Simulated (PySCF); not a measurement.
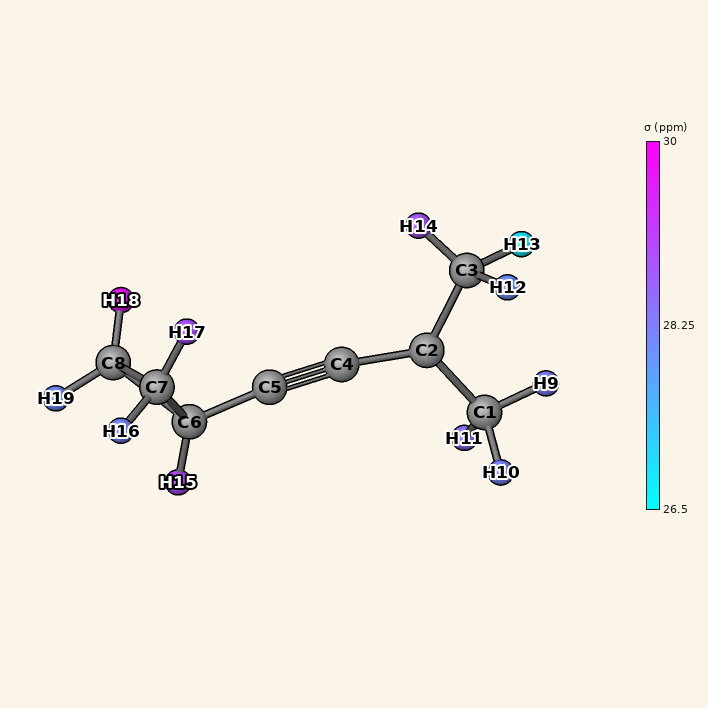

Atoms are coloured by their isotropic NMR shieldings (H only, the others grey). State: charge +1, singlet. Geometry: a frame of a GFN2-xTB molecular-dynamics simulation, not a minimum. Level of theory: GIAO PBE0/pcSseg-1 NMR shielding, non-relativistic, gas phase (PySCF 2.14.0).

Which H atom is the most shielded (lowest chemical shift)?

Answer. H18 (29.71 ppm).

Which H atom is the least shielded (highest chemical shift)?

Answer. H13 (26.80 ppm).

How wide is the range of H shifts?

Answer. 2.91 ppm.

Give the isotropic NMR shieldings of the H atoms atom by atom.

| atom | σ (ppm) |
| --- | --- |
| H9 | 28.25 |
| H10 | 28.14 |
| H11 | 28.48 |
| H12 | 28.01 |
| H13 | 26.80 |
| H14 | 28.79 |
| H15 | 28.99 |
| H16 | 28.15 |
| H17 | 28.84 |
| H18 | 29.71 |
| H19 | 28.02 |

The PBE0/pcSseg-1 NMR shielding run behind this (19 atoms in its input) took 71 s (wall time) on one thread (processor not recorded).
